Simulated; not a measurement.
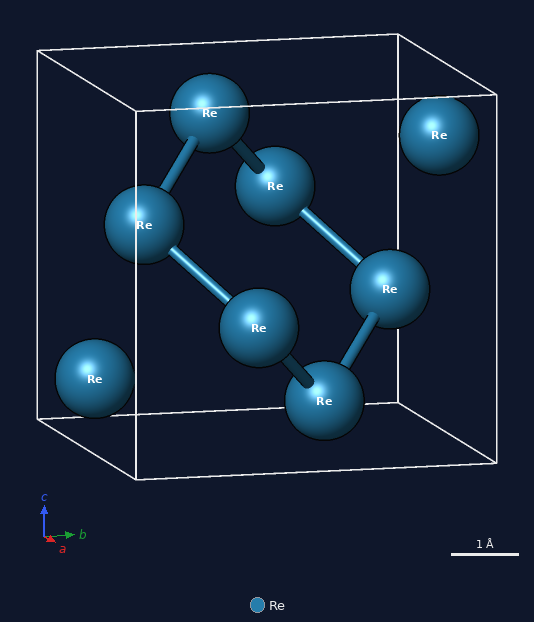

*The structure (ball-and-stick view of the cell 4 times as large as that of the calculation, set on its symmetry axes, seen slightly off an axis). An atom can appear more than once, as a periodic image.*

Near neighbours in the periodic cell (some may lie outside the picture): Re has 4 Re at 2.45 Å.

Run report: Re, single-point calculation

- system: Re (Fd-3m, 2 atoms in the cell)
- method: DFT, LDA, plane waves, PAW, no spin polarisation

**Input**
```yaml
crystal:
  lattice:
    - [0.0, 2.8260376746, 2.8260376746]
    - [2.8260376746, 0.0, 2.8260376746]
    - [2.8260376746, 2.8260376746, 0.0]
  atoms:
    - { symbol: Re, position: [-0.125, -0.125, -0.125] }
    - { symbol: Re, position: [0.125, 0.125, 0.125] }
kpoints:
  mp_grid: { grid: [12, 12, 12] }
  band_path:
    path:
      - [0.0, 0.0, 0.0]
      - [0.5, 0.0, 0.5]
      - [0.625, 0.25, 0.625]
      - [0.375, 0.375, 0.75]
      - [0.0, 0.0, 0.0]
      - [0.5, 0.5, 0.5]
      - [0.5, 0.25, 0.75]
      - [0.5, 0.0, 0.5]
    npoints: 8
scf:
  occupations: { method: tetrahedron }
  mixing: { algorithm: anderson, beta: 0.7 }
hamiltonian:
  xc: lda
  pseudopotentials: { kind: paw }
output:
  forces: true
  stress: true
  eigenvalues: true
  populations: true
  write_density: true
  write_potential: true
  elf: true
  volumetric_format: npy
```

Hardware: 1 thread of Arm Neoverse V2, 24 GiB of memory available, shared host.

Launch command:
```bash
dft run input.yaml --threads 1 --pin off --max-ram 2048MiB --backend cpu --events-out ev --progress --plain --runs-dir out
```

**What the program printed**
```
Warning: output.forces, output.stress, relax.cell or npt_langevin: where a Kohn–Sham band that disperses or a degenerate level is filled in part under the method tetrahedron, the forces or the stress that this run publishes need not agree with its energy (scf.occupations.method in the input reference, under Limitations); prefer a smearing scheme for the forces or the stress
Engine: dft, aarch64-unknown-linux-gnu
Pseudopotentials: kind: paw
Pseudopotential: Re, paw, valence charge 15, recommended cutoff 420 eV (normal), Re.paw
Functional definition: SPW92
  exchange = slater_x
  correlation = pw_c
Crystal: 2 atoms, lattice volume = 45.140 Å³
Basis set: ecut = 420 eV, 893 PW (Γ)
Bands: 19, of which v1, the nominal top of the filled ones, is band 15 counted from 1 (14 counted from 0)
Symmetry: 48 space group operations
Space group: Fd-3m (ITA 227), of the structure as read, at distance tolerance 3.6e-5 Å
k-points: 72 of 1728
Non-local potential: Re, projectors of the file, l = 0: 3, l = 1: 2, l = 2: 2, l = 3: 1
PAW form: soft (Blöchl's): semilocal exchange-correlation on the pseudo side does not see the compensation charge
PAW frozen core: Re, regenerated for the run's functional, and the local potential with it (the file was generated under x = pbe(κ = 0.804, μ = 0.2195149727645171), c = pbe(β = 0.06672455060314922))
PAW one-centre angular grid: Re, 590 points (default); XC on 64 Gauss nodes
Initial density: superposition of atomic densities (neutral atoms: chi_scale 0, normalization atom), corrected by the library's trained network
Initial wavefunctions: pseudopotential atomic-orbital guess
Functional: x = slater, c = lda
SCF iter   1: F=—  HF=-21211.623609 eV  |F-HF|=—  |Δ(HF+E_count)|=         —  Δρ=7.14e-3  dr2=8.57e-3  ethr=1.77e-3  ⟨swp⟩=6.0  Hψ=6008  notcnv=0
preconditioner: auto → Kerker (q_TF=auto, 2.549 Å⁻¹)  [metal: no gap  n_scr=14 (ndim 8)  ℏωp=20.7 eV  f_vac=0.000]
SCF iter   2: F=—  HF=-21211.624280 eV  |F-HF|=—  |Δ(HF+E_count)|=   6.71e-4  Δρ=2.96e-3  dr2=1.75e-3  ethr=2.86e-5  ⟨swp⟩=2.0  Hψ=2621  notcnv=0  defer=1  κ⁻¹=1.0e0(r=1)
SCF iter   3: F=—  HF=-21211.624465 eV  |F-HF|=—  |Δ(HF+E_count)|=   1.85e-4  Δρ=5.11e-4  dr2=1.05e-4  ethr=5.84e-6  ⟨swp⟩=2.0  Hψ=1636  notcnv=0  defer=1  κ⁻¹=3.3e-3(r=2)
SCF iter   4: F=—  HF=-21211.624492 eV  |F-HF|=—  |Δ(HF+E_count)|=   2.66e-5  Δρ=1.37e-4  dr2=1.01e-5  ethr=3.49e-7  ⟨swp⟩=2.0  Hψ=1566  notcnv=0  defer=1  κ⁻¹=6.0e-4(r=3)
SCF iter   5: F=—  HF=-21211.624499 eV  |F-HF|=—  |Δ(HF+E_count)|=   7.45e-6  Δρ=5.78e-5  dr2=1.02e-6  ethr=3.38e-8  ⟨swp⟩=2.1  Hψ=2156  notcnv=0  defer=1  κ⁻¹=4.3e-5(r=4)
SCF iter   6: F=-21211.624502 eV  HF=-21211.624502 eV  |F-HF|=4.12e-8  |Δ(HF+E_count)|=   2.47e-6  Δρ=9.48e-6  dr2=1.67e-8  ethr=3.33e-10  ⟨swp⟩=6.0  Hψ=8559  notcnv=0
SCF 1 converged in 6 iterations: F = -21211.624502 eV  dr2 = 1.67e-8
  greatest PAW one-centre occupation: 0.999 electrons in one spin orbital (limit 2), on the Re atom at site 1 (counted from 0), in its partial waves of l = 0
NSCF: frozen V_eff on 57 k-points
SCF converged after 6 iterations
Stability not checked: this state was not tested for a lower state beside it, because cold or Methfessel-Paxton smearing, or corrected tetrahedra, fill the levels in a way that the test cannot read (fill_not_monotonic; see scf.lower_state_search)
Free energy (F): -21211.624502 eV
Harris-Foulkes:  -21211.624502 eV  (|F-HF|=4.12e-8)
Internal energy: -21211.624391 eV  (E = F + TS)
E sigma→0 (E₀):  -21211.624502 eV
Entropy (-TS):   -0.000111 eV (-0.055 meV/atom)
Fermi energy:    13.548205 eV
--- Per-component energies (eV) ---
  E_band       = -439.799551
  E_kinetic    = 1076.456907
  E_local      = -2699.776201  (includes V_loc(G=0)·N_el)
  E_nonlocal   = 115.811766
  E_hartree    = 984.960311
  E_xc         = -796.088151
  E_vxc        = -602.111637  (∫ρ·V_xc dr)
  E_paw        = -16805.770808  (= ΣΔE_a)
  E_vpaw       = -300.106694  (= ΣTr[D̂ρ^β])
  E_aug_tail   = -0.000156  (compensation charges beyond the density's cutoff)
  E_ewald      = -3087.856211
  E_core_change = 0.638152  (= ΣΔE_core)
  E_smearing   = -0.000111  (= −TS)
  E_closure    = -0.000000  (closes the sum)
  Σ components = -21211.624502   (vs F -21211.624502, Δ=0.00e0)
--- Forces (eV/Å), atoms counted from 1 ---
  atom   1  Re    -0.00000000     0.00000000     0.00000000
  atom   2  Re    -0.00000000    -0.00000000     0.00000000
  max |Σ_I F_I| component: 4.63e-17 eV/Å
--- Stress (GPa, compression-positive) ---
       -8.729179      -0.000000       0.000000
       -0.000000      -8.729179      -0.000000
       -0.000000      -0.000000      -8.729179
  P = ⅓ Tr σ = -8.7292 GPa (-87.292 kbar)
--- Band table (eV; the first three rows and the last of 72) ---
  k-point 0: bands = ["-65.9444", "-65.6211", "-28.1554", "-28.1554", "-28.1554", "-27.2266", "-27.2266", "-27.2266", "6.7787", "10.5994", "10.5994", "11.3768", "11.3768", "11.3768", "14.2112", "14.2112", "14.2112", "17.6459", "17.6459"]
  k-point 1: bands = ["-65.9404", "-65.6253", "-28.1628", "-28.1628", "-28.1539", "-27.2287", "-27.2187", "-27.2187", "6.9058", "10.5309", "10.5309", "11.3555", "11.5000", "11.5000", "14.0359", "14.1901", "14.1901", "17.6293", "17.6293"]
  k-point 2: bands = ["-65.9287", "-65.6373", "-28.1823", "-28.1823", "-28.1499", "-27.2345", "-27.1979", "-27.1979", "7.2726", "10.4367", "10.4367", "11.3011", "11.7125", "11.7125", "13.5950", "14.1795", "14.1795", "17.5699", "17.5699"]
  k-point 71: bands = ["-65.7839", "-65.7839", "-28.3576", "-28.3576", "-27.6969", "-27.6969", "-27.0149", "-27.0149", "9.7615", "9.7615", "11.0152", "11.0152", "12.7510", "12.7510", "12.7830", "12.7830", "17.3684", "17.3684", "17.7062"]
--- Löwdin populations: 2 sites ---
  site symbol       q [e]
     0     Re     14.8974
     1     Re     14.8974
  spilling = 0.006840 (of n_electrons = 30.000000)
```

**File populations.tsv**
```
# site	symbol	l	j	q
# orbitals = lowdin
# n_electrons = 30.000000
# spilling = 0.006840
0	Re	0_5S	-	1.965538
0	Re	0_6S	-	1.091055
0	Re	1_5P	-	5.973981
0	Re	2_5D	-	5.866825
1	Re	0_5S	-	1.965538
1	Re	0_6S	-	1.091055
1	Re	1_5P	-	5.973981
1	Re	2_5D	-	5.866825
```

**File rho_z.tsv**
```
# z_ang	rho[e/angstrom^3]
# format = dft-planar-average/11
# lattice	0.000000000	2.826037675	2.826037675
# lattice	2.826037675	0.000000000	2.826037675
# lattice	2.826037675	2.826037675	0.000000000
# sites	2
# site	75	-0.706509419	-0.706509419	-0.706509419
# site	75	0.706509419	0.706509419	0.706509419
0.000000	1.231639e0
0.148023	1.211098e0
0.296046	1.159011e0
0.444069	1.092374e0
0.592092	1.014931e0
0.740115	9.134213e-1
0.888138	7.768258e-1
1.036161	6.155962e-1
1.184184	4.583554e-1
1.332207	3.320147e-1
1.480230	2.471368e-1
1.628253	1.983316e-1
1.776276	1.736558e-1
1.924299	1.634681e-1
2.072322	1.634681e-1
2.220345	1.736558e-1
2.368368	1.983316e-1
2.516391	2.471368e-1
2.664414	3.320147e-1
2.812437	4.583554e-1
2.960460	6.155962e-1
3.108483	7.768258e-1
3.256506	9.134213e-1
3.404529	1.014931e0
3.552552	1.092374e0
3.700575	1.159011e0
3.848598	1.211098e0
```

**File v_z.tsv**
```
# z_ang	v_es[eV]	v_tot[eV]
# format = dft-planar-average/11
# xc	lda
# density_cutoff_ev	1680
# datasets	Re=:simpson_from_first_knot:soft:shift=-1285378
# lattice	0.000000000	2.826037675	2.826037675
# lattice	2.826037675	0.000000000	2.826037675
# lattice	2.826037675	2.826037675	0.000000000
# sites	2
# site	75	-0.706509419	-0.706509419	-0.706509419
# site	75	0.706509419	0.706509419	0.706509419
0.000000	-2.757050e0	-1.804442e1
0.148023	-2.444655e0	-1.764755e1
0.296046	-1.541938e0	-1.650018e1
0.444069	-1.837517e-1	-1.474867e1
0.592092	1.402548e0	-1.261772e1
0.740115	3.065207e0	-1.025544e1
0.888138	4.884984e0	-7.601776e0
1.036161	6.932085e0	-4.642600e0
1.184184	9.159121e0	-1.515258e0
1.332207	1.143322e1	1.546745e0
1.480230	1.349968e1	4.224337e0
1.628253	1.505995e1	6.211232e0
1.776276	1.599802e1	7.412856e0
1.924299	1.643445e1	7.973025e0
2.072322	1.643445e1	7.973025e0
2.220345	1.599802e1	7.412856e0
2.368368	1.505995e1	6.211232e0
2.516391	1.349968e1	4.224337e0
2.664414	1.143322e1	1.546745e0
2.812437	9.159121e0	-1.515258e0
2.960460	6.932085e0	-4.642600e0
3.108483	4.884984e0	-7.601776e0
3.256506	3.065207e0	-1.025544e1
3.404529	1.402548e0	-1.261772e1
3.552552	-1.837517e-1	-1.474867e1
3.700575	-1.541938e0	-1.650018e1
3.848598	-2.444655e0	-1.764755e1
```

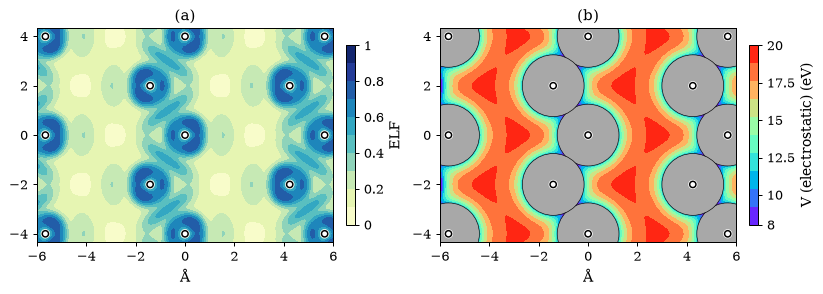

*(a) electron localisation function; (b) electrostatic potential energy of an electron on the (101) plane of the conventional cell. Circles mark the nuclei in the plane (Re). Grey discs, where drawn, cover atomic cores.*

The section cuts through Re sites. Re–Re (2.45 Å): the ELF is about 0.55 at the midpoint. The strong features right at Re lie inside the PAW spheres (semicore, d or f shells) and say nothing about bonding. Outside the cores the potential energy rises away from the atoms and is highest about 2.4 Å from the nearest atoms; outside the discs it spans about 11 eV, and its zero is arbitrary. Core electrons are frozen (PAW), so the fields are smoothed inside the atomic spheres.

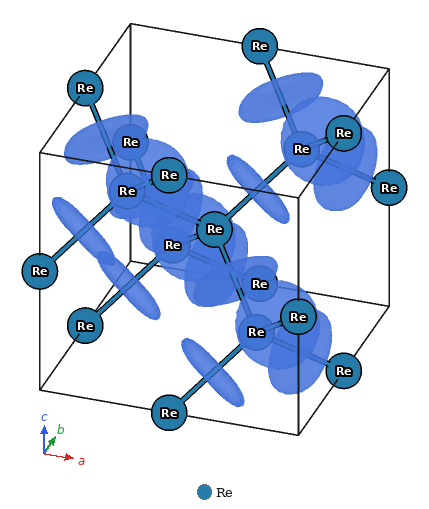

*Isosurface of the electron localisation function at 0.4 (blue), seen at an oblique angle. Only the valence region is drawn (cores and ρ < 0.01 e/Å³ removed). Sticks mark near contacts. The outline is the cell set on symmetry axes.*

Values along the shortest contacts: Re–Re (2.45 Å): the ELF is about 0.55 at the midpoint.

**Summary**

| quantity | value |
| --- | --- |
| outcome | converged |
| space group (tolerance 0.01 Å) | Fd-3m (227) |
| electrons treated | 30 |
| free energy | −21211.6245 eV |
| Fermi energy | 13.548 eV |
| pressure | −8.73 GPa |
| largest force (length of the vector) | under 0.001 eV/Å |
| wall time | 3.4 s |
| peak memory | 0.31 GiB |

**Remarks**

Settings chosen away from the usual ones: scf.mixing.algorithm = "anderson", scf.mixing.beta = 0.7, hamiltonian.xc = "lda", scf.occupations.width = null, scf.occupations.method = "tetrahedron". The program warns: forces and stress from tetrahedron occupations may miss the slope of the energy. Spin–orbit coupling is left out, which matters for Re. The cell is under a tension of 8.7 GPa at this level, so it is not at its equilibrium volume.
